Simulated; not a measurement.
# States layer by layer in La/Cu(100)

The density of states of La/Cu(100), projected onto the atoms of each layer (PBE, 6 × 6 k-points in the plane). Symbols along the top name the layers, the dashed line is the Fermi level. The brightest or darkest 1 % of values share one colour.

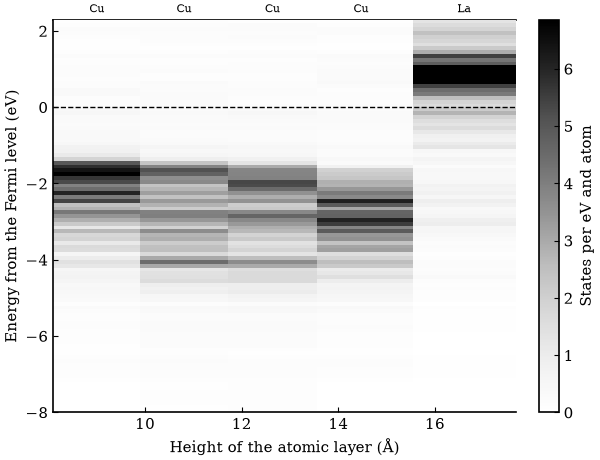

Within 1 eV of the Fermi level the La layer at 16.6 Å (one atom a cell, where full layers have four) has the most states, 8.84 per eV and atom, and the Cu layers at 12.6 and 14.5 Å the fewest, 0.24. There is one La atom to 26.1 Å² of surface. La sits on the upper face alone, in hollows; whether it would rather sit elsewhere isn't told here. The lower face is bare. Only some of the empty bands were computed, so the map stops below the last of them and may lack states near its top.

The run (relaxation of atoms and DOS, PBE, LaCu16, 17 atoms, k-mesh 6×6×1, cutoff 420 eV) took 7.7 min on 4 threads of Arm Neoverse V1, shared host.
